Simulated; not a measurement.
**Geometry relaxation of SnH2ClO2**

- system: SnH2ClO2, multiplicity 2
- method: HF/3-21G, UHF

The geometry comes from this level: PBE0-D4/def2-TZVP. Figures and captions count atoms from 1; the log counts them from 0 in places.

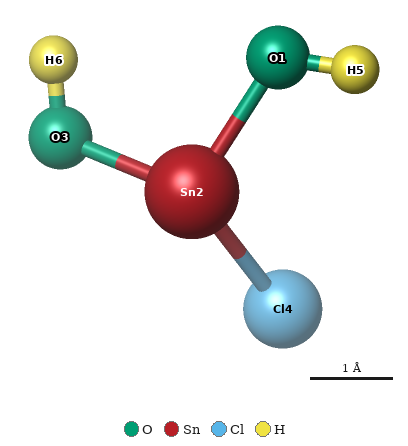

Fig. 1: The starting structure (ball-and-stick view, seen at a tilt; atoms are numbered from 1 in the order of the input). Sticks mark near contacts. Bond lengths as drawn: Cl–Sn 2.35 Å, H–O 0.96 Å and O–Sn 1.96 to 1.97 Å.

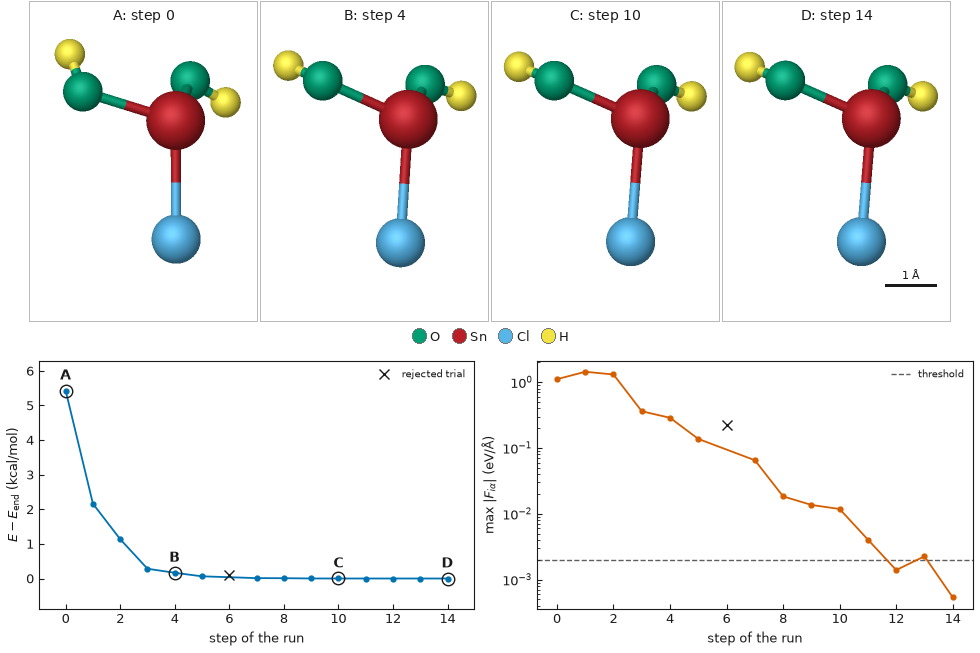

Fig. 2: Frames of the relaxation (ball-and-stick view, seen at a tilt) above the curves, on which the letters mark them (the first geometry is step 0 here and step 1 in the log).

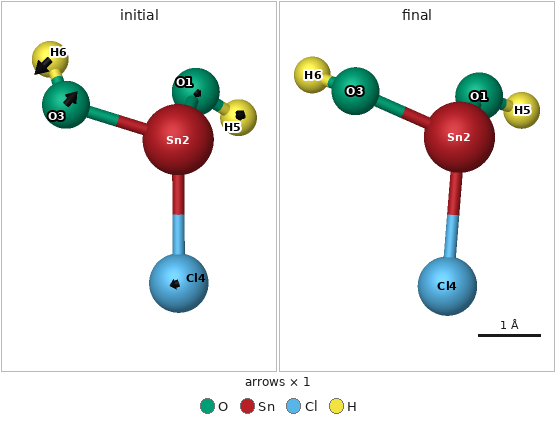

Fig. 3: Before (left) and after (right) the relaxation, at one scale (ball-and-stick view, seen at a tilt). The black arrows give the displacements, at true length. The energy falls by 5.43 kcal/mol in 14 geometry steps. Largest force component: 1.1 eV/Å at the start, 0.00054 eV/Å at the end. The line search rejected the trial step at point 6 (counted from 0) and went back. The atom that moves furthest after the best rigid fit is H6 (0.36 Å). By element the largest moves are H 0.36 Å, O 0.30 Å, Cl 0.16 Å, Sn 0.07 Å. Among the contacts that change: Sn2–Cl4 2.349 → 2.445 Å, O1–Sn2 1.969 → 1.917 Å, Sn2–O3 1.960 → 1.911 Å. Among the angles that change: Sn2–O3–H6 110.7° → 127.7°, Sn2–O1–H5 114.3° → 129.8°. (Atoms are counted from 1 in the order of the input.)

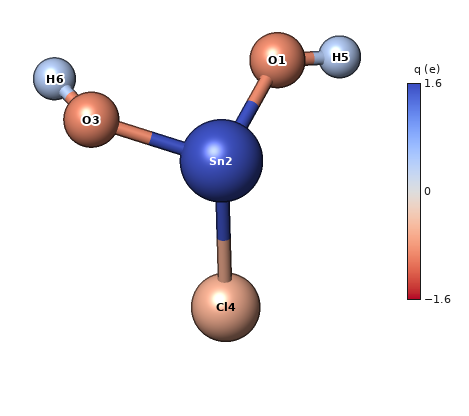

Fig. 4: Mulliken charges, as the colour of each atom (ball-and-stick view, seen at a tilt; atoms are numbered from 1 in the order of the input). By element: O −0.89, Sn +1.54, Cl −0.59 and H +0.41 e.

The input that produced these results follows, with the program's output.

The input:
```yaml
crystal:
  periodic: [false, false, false]
  atoms:
    - {symbol: O, position_ang: [-0.447400, 1.400500, -0.158300]}
    - {symbol: Sn, position_ang: [0.371800, -0.318200, -0.659700]}
    - {symbol: O, position_ang: [1.256500, -0.847900, 1.007700]}
    - {symbol: Cl, position_ang: [-1.328200, -1.877100, -1.106600]}
    - {symbol: H, position_ang: [-1.182700, 1.666400, -0.718500]}
    - {symbol: H, position_ang: [1.372100, -0.087800, 1.589200]}
basis:
  gaussian: {orbitals: 3-21G.json}
magnetization: {spin_polarized: true, initial_magnetization: 1}
hamiltonian: {xc: hf}
relax: {f_tol: 0.002}
output: {orbitals: {seedname: orbitals}}
```

Launch command:
```bash
dft run molecule.yaml --threads 1 --pin off --max-ram 3480MiB --events-out events.jsonl --progress --plain --runs-dir runs
```

Log:
```
The last accepted step is kept in runs//last_step.txt (removed where the run ends without a failure and the disk answers)
Functional definition: HF
  name "HF"
  exchange = exact_x
  correlation = 0
844 factors; integrals over basis functions are off by at most 1.3e-4 eV
mean field evaluation 1: about -179702.8036 eV, gradient 3.2e1 eV
mean field evaluation 2: about -179702.9271 eV, gradient 3.2e1 eV
mean field evaluation 4: about -179707.0333 eV, gradient 1.9e0 eV
mean field evaluation 8: about -179707.1015 eV, gradient 3.0e-1 eV
mean field -179707.10418491 eV, -6604.1142689451 hartree, gradient 8.5e-5 eV, S^2 0.759712; 0 other end points of the search recorded, 0 dependent functions left out
the calculation of the forces begins
reference -179707.10418491 eV, -6604.1142689451 hartree; 43, 42 occupied and 25, 26 virtual orbitals, 844 factors
relax step   1: F+E_penalty+E_count = -179707.10418491 eV  Δ(F+E_penalty+E_count) = +0.000e0 eV  max|allowed force component| = 1.109e0 eV/Å  Δτ_max = 0.0000 Å  (48 SCF iters, accepted)
these checks for a lower state are left out or cut short: starts, cluster_reference, orbital_swaps, neighbouring_geometries, increment
844 factors; integrals over basis functions are off by at most 1.1e-4 eV
mean field evaluation 16: about -179707.0526 eV, gradient 5.5e-1 eV
mean field -179707.24595728 eV, -6604.1194789839 hartree, gradient 2.5e-5 eV, S^2 0.759269; 0 other end points of the search recorded, 0 dependent functions left out
[... from here on the field's lines of each further geometry are left out, up to the last ...]
relax step   2: F+E_penalty+E_count = -179707.24595728 eV  Δ(F+E_penalty+E_count) = -1.418e-1 eV  max|allowed force component| = 1.438e0 eV/Å  Δτ_max = 0.1411 Å  (46 SCF iters, accepted)
relax step   3: F+E_penalty+E_count = -179707.29043543 eV  Δ(F+E_penalty+E_count) = -4.448e-2 eV  max|allowed force component| = 1.308e0 eV/Å  Δτ_max = 0.1128 Å  (44 SCF iters, accepted)
relax step   4: F+E_penalty+E_count = -179707.32746007 eV  Δ(F+E_penalty+E_count) = -3.702e-2 eV  max|allowed force component| = 3.616e-1 eV/Å  Δτ_max = 0.1059 Å  (44 SCF iters, accepted)
relax step   5: F+E_penalty+E_count = -179707.33254973 eV  Δ(F+E_penalty+E_count) = -5.090e-3 eV  max|allowed force component| = 2.874e-1 eV/Å  Δτ_max = 0.0910 Å  (44 SCF iters, accepted)
relax step   6: F+E_penalty+E_count = -179707.33695062 eV  Δ(F+E_penalty+E_count) = -4.401e-3 eV  max|allowed force component| = 1.373e-1 eV/Å  Δτ_max = 0.0633 Å  (43 SCF iters, accepted)
relax step   7: F+E_penalty+E_count = -179707.33588177 eV  Δ(F+E_penalty+E_count) = +1.069e-3 eV  max|allowed force component| = 2.271e-1 eV/Å  Δτ_max = 0.0998 Å  (43 SCF iters, rejected (line search))
relax step   8: F+E_penalty+E_count = -179707.33920582 eV  Δ(F+E_penalty+E_count) = -2.255e-3 eV  max|allowed force component| = 6.520e-2 eV/Å  Δτ_max = 0.0490 Å  (45 SCF iters, accepted)
relax step   9: F+E_penalty+E_count = -179707.33931486 eV  Δ(F+E_penalty+E_count) = -1.090e-4 eV  max|allowed force component| = 1.842e-2 eV/Å  Δτ_max = 0.0240 Å  (45 SCF iters, accepted)
relax step  10: F+E_penalty+E_count = -179707.33964600 eV  Δ(F+E_penalty+E_count) = -3.311e-4 eV  max|allowed force component| = 1.365e-2 eV/Å  Δτ_max = 0.0212 Å  (45 SCF iters, accepted)
relax step  11: F+E_penalty+E_count = -179707.33967897 eV  Δ(F+E_penalty+E_count) = -3.297e-5 eV  max|allowed force component| = 1.183e-2 eV/Å  Δτ_max = 0.0048 Å  (47 SCF iters, accepted)
relax step  12: F+E_penalty+E_count = -179707.33969682 eV  Δ(F+E_penalty+E_count) = -1.785e-5 eV  max|allowed force component| = 4.057e-3 eV/Å  Δτ_max = 0.0052 Å  (47 SCF iters, accepted)
relax step  13: F+E_penalty+E_count = -179707.33969954 eV  Δ(F+E_penalty+E_count) = -2.723e-6 eV  max|allowed force component| = 1.398e-3 eV/Å  Δτ_max = 0.0014 Å  (48 SCF iters, accepted)
relax step  14: F+E_penalty+E_count = -179707.33970057 eV  Δ(F+E_penalty+E_count) = -1.029e-6 eV  max|allowed force component| = 2.262e-3 eV/Å  Δτ_max = 0.0022 Å  (48 SCF iters, accepted)
the calculation of the forces begins
reference -179707.33970075 eV, -6604.1229239927 hartree; 43, 42 occupied and 25, 26 virtual orbitals, 844 factors
relax step  15: F+E_penalty+E_count = -179707.33970075 eV  Δ(F+E_penalty+E_count) = -1.779e-7 eV  max|allowed force component| = 5.392e-4 eV/Å  Δτ_max = 0.0004 Å  (47 SCF iters, accepted)
844 factors; integrals over basis functions are off by at most 1.4e-4 eV
mean field evaluation 160: about -179707.3397 eV, gradient 1.5e-3 eV
mean field -179707.33970075 eV, -6604.1229239927 hartree, gradient 1.1e-5 eV, S^2 0.757532; 2 other end points of the search recorded, 0 dependent functions left out
the calculation of the forces begins
reference -179707.33970075 eV, -6604.1229239927 hartree; 43, 42 occupied and 25, 26 virtual orbitals, 844 factors
Total energy: -179707.33970075 eV, -6604.1229239927 hartree
Atom 0 at    -0.487931     1.369779    -0.266928 Å, force     0.000044    -0.000116    -0.000151 eV/Å
Atom 1 at     0.395286    -0.275909    -0.699994 Å, force     0.000077     0.000314     0.000511 eV/Å
Atom 2 at     1.417787    -0.652128     0.869390 Å, force     0.000037    -0.000174    -0.000539 eV/Å
Atom 3 at    -1.341211    -1.974219    -0.977519 Å, force    -0.000069    -0.000072    -0.000027 eV/Å
Atom 4 at    -1.175193     1.842725    -0.744278 Å, force     0.000081    -0.000109     0.000051 eV/Å
Atom 5 at     1.233363    -0.374348     1.773130 Å, force    -0.000170     0.000156     0.000154 eV/Å
Dipole moment:     0.298344     0.709229    -0.238057 e Å
```

Trajectory as extended XYZ (Å, eV, eV/Å), 15 frames, from step=1 to step=15:
```
6
Properties=species:S:1:pos:R:3:forces:R:3 step=1 energy=-179707.10419
O    -0.4474    1.4005   -0.1583    0.4510  -1.1091  -0.3257
Sn    0.3718   -0.3182   -0.6597    1.0821   0.9488   0.8975
O     1.2565   -0.8479    1.0077   -0.4578   0.4294  -1.0148
Cl   -1.3282   -1.8771   -1.1066   -0.9458  -0.7860  -0.2279
H    -1.1827    1.6664   -0.7185   -0.3463   0.5039   0.0134
H     1.3721   -0.0878    1.5892    0.2168   0.0132   0.6575
6
Properties=species:S:1:pos:R:3:forces:R:3 step=2 energy=-179707.24596
O    -0.4273    1.3557   -0.1975   -0.2671  -0.2332  -0.5339
Sn    0.4203   -0.3171   -0.6979   -0.1374  -0.0703   0.3895
O     1.3527   -0.7746    0.9395   -0.3012   1.4381   0.9859
Cl   -1.4078   -1.9189   -1.1036    0.1995   0.1677   0.0367
H    -1.1904    1.7099   -0.6895    0.3639  -0.0177   0.3621
H     1.2947   -0.1192    1.7030    0.1423  -1.2846  -1.2403
6
Properties=species:S:1:pos:R:3:forces:R:3 step=3 energy=-179707.29044
O    -0.4138    1.3529   -0.2378   -0.3689   0.0772  -0.2706
Sn    0.4232   -0.3138   -0.7049    0.0682  -0.0849  -0.0796
O     1.4061   -0.7165    0.8968   -0.3819   0.9018   1.3085
Cl   -1.3965   -1.9103   -1.0543    0.0195   0.0033   0.0196
H    -1.1960    1.7216   -0.6776    0.2855  -0.0129   0.2326
H     1.2192   -0.1980    1.7316    0.3776  -0.8845  -1.2104
6
Properties=species:S:1:pos:R:3:forces:R:3 step=4 energy=-179707.32746
O    -0.4672    1.3729   -0.2616    0.0483  -0.0216   0.0154
Sn    0.4192   -0.2750   -0.6901    0.0443  -0.1588  -0.0571
O     1.4088   -0.7179    0.8934   -0.1759   0.3616   0.3097
Cl   -1.3633   -1.9148   -1.0089   -0.0036  -0.0203  -0.0175
H    -1.2060    1.7669   -0.7349   -0.0350   0.0774   0.0297
H     1.2505   -0.2962    1.7558    0.1219  -0.2383  -0.2802
6
Properties=species:S:1:pos:R:3:forces:R:3 step=5 energy=-179707.33255
O    -0.4968    1.3789   -0.2495    0.2493  -0.2874   0.2041
Sn    0.3716   -0.2804   -0.6762    0.1121  -0.0081  -0.1365
O     1.4244   -0.6669    0.8756   -0.1241   0.0268  -0.1247
Cl   -1.3488   -1.9899   -1.0062    0.0072   0.0424   0.0621
H    -1.1604    1.8426   -0.7565   -0.2637   0.2138  -0.1655
H     1.2522   -0.3485    1.7665    0.0193   0.0125   0.1605
6
Properties=species:S:1:pos:R:3:forces:R:3 step=6 energy=-179707.33695
O    -0.4599    1.3739   -0.2619   -0.0885  -0.0103  -0.1117
Sn    0.4097   -0.2807   -0.7062    0.0366  -0.0464   0.1373
O     1.4119   -0.6769    0.8799   -0.0815   0.0689  -0.0899
Cl   -1.3554   -1.9506   -0.9934    0.0206   0.0209  -0.0092
H    -1.1918    1.7977   -0.7249    0.0849  -0.0051   0.0788
H     1.2276   -0.3276    1.7602    0.0279  -0.0279  -0.0053
6
Properties=species:S:1:pos:R:3:forces:R:3 step=7 energy=-179707.33588 accepted=F
O    -0.5025    1.3527   -0.2465    0.1978  -0.1644   0.0699
Sn    0.3911   -0.2787   -0.7168   -0.1065   0.0369   0.0805
O     1.4159   -0.6395    0.8558    0.0698  -0.0768  -0.2196
Cl   -1.3234   -2.0082   -0.9570    0.0299   0.0302  -0.0266
H    -1.1357    1.8799   -0.7320   -0.1680   0.1164  -0.1313
H     1.1968   -0.3703    1.7504   -0.0230   0.0577   0.2271
6
Properties=species:S:1:pos:R:3:forces:R:3 step=8 energy=-179707.33921
O    -0.4865    1.3613   -0.2545   -0.0538   0.0326  -0.0652
Sn    0.3952   -0.2832   -0.7006    0.0049   0.0088   0.0201
O     1.4164   -0.6611    0.8722   -0.0348   0.0216   0.0018
Cl   -1.3469   -1.9734   -0.9894    0.0043  -0.0036   0.0018
H    -1.1685    1.8385   -0.7388    0.0612  -0.0401   0.0535
H     1.2323   -0.3462    1.7648    0.0182  -0.0194  -0.0120
6
Properties=species:S:1:pos:R:3:forces:R:3 step=9 energy=-179707.33931
O    -0.4756    1.3688   -0.2745    0.0097  -0.0114   0.0173
Sn    0.3973   -0.2842   -0.6988    0.0108   0.0087   0.0173
O     1.4065   -0.6627    0.8788    0.0036  -0.0059  -0.0184
Cl   -1.3510   -1.9676   -0.9969    0.0017   0.0027   0.0085
H    -1.1845    1.8299   -0.7304   -0.0077   0.0032  -0.0141
H     1.2494   -0.3483    1.7756   -0.0181   0.0029  -0.0106
6
Properties=species:S:1:pos:R:3:forces:R:3 step=10 energy=-179707.33965
O    -0.4829    1.3686   -0.2662    0.0043  -0.0070   0.0050
Sn    0.3953   -0.2790   -0.7016    0.0015  -0.0054   0.0029
O     1.4129   -0.6577    0.8708   -0.0005   0.0088   0.0136
Cl   -1.3419   -1.9762   -0.9822   -0.0011   0.0046  -0.0013
H    -1.1747    1.8411   -0.7369   -0.0085   0.0066  -0.0074
H     1.2334   -0.3609    1.7699    0.0043  -0.0075  -0.0129
6
Properties=species:S:1:pos:R:3:forces:R:3 step=11 energy=-179707.33968
O    -0.4857    1.3673   -0.2663   -0.0024   0.0067  -0.0019
Sn    0.3966   -0.2784   -0.7004   -0.0031   0.0003  -0.0027
O     1.4165   -0.6550    0.8709   -0.0013  -0.0006  -0.0094
Cl   -1.3434   -1.9725   -0.9814    0.0011  -0.0019   0.0001
H    -1.1754    1.8402   -0.7403    0.0048  -0.0048   0.0021
H     1.2335   -0.3656    1.7712    0.0008   0.0004   0.0118
6
Properties=species:S:1:pos:R:3:forces:R:3 step=12 energy=-179707.33970
O    -0.4872    1.3688   -0.2667   -0.0006   0.0008   0.0005
Sn    0.3951   -0.2773   -0.7000    0.0011   0.0041  -0.0012
O     1.4169   -0.6532    0.8700   -0.0007  -0.0002   0.0014
Cl   -1.3419   -1.9746   -0.9795   -0.0014  -0.0014   0.0007
H    -1.1748    1.8428   -0.7425    0.0014  -0.0024  -0.0003
H     1.2340   -0.3706    1.7726    0.0001  -0.0009  -0.0011
6
Properties=species:S:1:pos:R:3:forces:R:3 step=13 energy=-179707.33970
O    -0.4877    1.3691   -0.2665    0.0008   0.0002  -0.0003
Sn    0.3952   -0.2766   -0.7001   -0.0012   0.0000   0.0014
O     1.4170   -0.6530    0.8697    0.0006   0.0001  -0.0006
Cl   -1.3416   -1.9744   -0.9786    0.0005   0.0003  -0.0001
H    -1.1747    1.8427   -0.7434   -0.0003  -0.0003  -0.0003
H     1.2339   -0.3719    1.7727   -0.0004  -0.0003  -0.0002
6
Properties=species:S:1:pos:R:3:forces:R:3 step=14 energy=-179707.33970
O    -0.4880    1.3697   -0.2667   -0.0008   0.0012   0.0002
Sn    0.3952   -0.2759   -0.6999    0.0001  -0.0014  -0.0023
O     1.4177   -0.6523    0.8694    0.0007  -0.0002   0.0010
Cl   -1.3412   -1.9744   -0.9777    0.0001   0.0003   0.0002
H    -1.1750    1.8428   -0.7443    0.0000   0.0001   0.0003
H     1.2335   -0.3740    1.7730    0.0000   0.0000   0.0006
6
Properties=species:S:1:pos:R:3:forces:R:3 step=15 energy=-179707.33970
O    -0.4879    1.3698   -0.2669    0.0000  -0.0001  -0.0002
Sn    0.3953   -0.2759   -0.7000    0.0001   0.0003   0.0005
O     1.4178   -0.6521    0.8694    0.0000  -0.0002  -0.0005
Cl   -1.3412   -1.9742   -0.9775   -0.0001  -0.0001   0.0000
H    -1.1752    1.8427   -0.7443    0.0001  -0.0001   0.0001
H     1.2334   -0.3743    1.7731   -0.0002   0.0002   0.0002
```

Summary:

```csv
quantity,value
outcome,converged
total energy,−6604.122924 hartree
basis functions,68
largest force,0.001 eV/Å
⟨S²⟩,0.758
SCF solution under orbital rotations,stable
HOMO (either spin),−9.84 eV
LUMO (either spin),−0.82 eV
dipole moment,3.87 D
hardware,"1 thread of Arm Neoverse V2, 24 GiB of memory available, shared host"
wall time,38 s
peak memory,0.21 GiB
```
